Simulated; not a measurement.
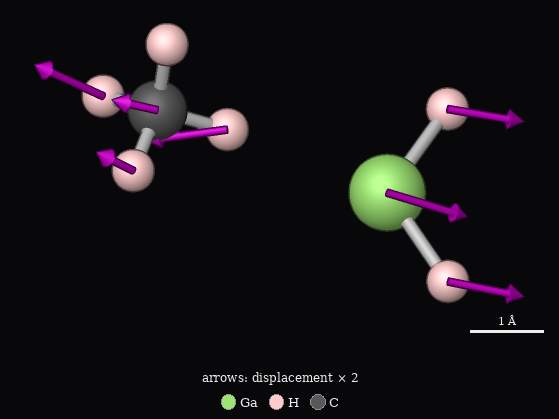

This is a relaxation of CH₆Ga (multiplicity 2). The starting structure is drawn; purple arrows show the displacements, magnified 2 times. The two geometries are superimposed by the best rigid fit.

A ball-and-stick model, seen at a tilt.

The run was meant to prepare an end point of a later path (reaction) calculation, from a guessed geometry; whether the relaxed structure still is that end point isn't judged here.

All numbers below come from UKS B3LYP/def2-SVP. (collinear spin; force threshold 0.03 eV/Å; at most 50 steps)

### What happened in the run?

The largest moves after the best rigid fit, 0.65 Å, are those of Ga and H atoms. By element the largest moves are Ga 0.65 Å, H 0.65 Å, C 0.35 Å. Some distances before and after: C–H 1.107 → 1.100 Å, Ga–H 1.610 → 1.605 Å. Over 10 accepted moves (11 points after the start) the energy falls by 1.07 kcal/mol. Largest force component: 0.24 eV/Å at the start, 0.022 eV/Å at the end. The line search rejected the trial step at point 9 of the run, counted from 0. The forces were under the threshold at step 6 (counted from 0), but the run went on from there. Cost: 21 s on 2 threads of Arm Neoverse V1, with other jobs on the host, peak memory 0.18 GiB.

Limits of the set-up: the start holds two separate molecules, 2.8 Å apart at their closest, whose relative position is a soft coordinate and is computed without a dispersion correction.
